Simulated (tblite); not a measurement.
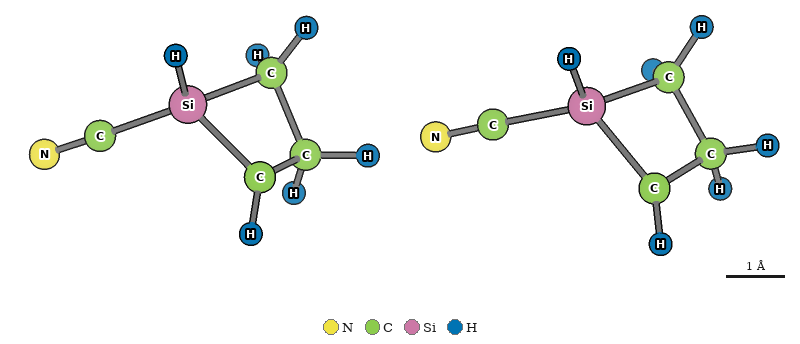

Two geometries of C₄H₆NSi (multiplicity 2), drawn at one scale. One is the start of a relaxation, the other its converged end. The picture is a ball-and-stick view, seen at a tilt.

All numbers below come from GFN2-xTB geometry optimisation, gas phase (tblite 0.8.0). 

**Which geometry has the lower energy?**

The right one is the relaxed one. The largest move after the best rigid fit is that of an H atom, 0.46 Å. By element the largest moves are H 0.46 Å, N 0.37 Å, C 0.29 Å, Si 0.06 Å. Among the contacts that change: C–Si 1.800 → 1.852 Å, C–Si 1.877 → 1.922 Å, C–N 1.171 → 1.146 Å, H–Si 1.487 → 1.464 Å. Among the angles between lasting bonds that change: Si–C–H 126.9° → 139.8°, C–Si–H 111.9° → 123.7°, C–Si–H 116.2° → 106.4°. After 76 geometry steps the energy has fallen by 41.5 kJ/mol. The run took 0.4 s on 1 thread of Arm Neoverse V1, on a shared host.
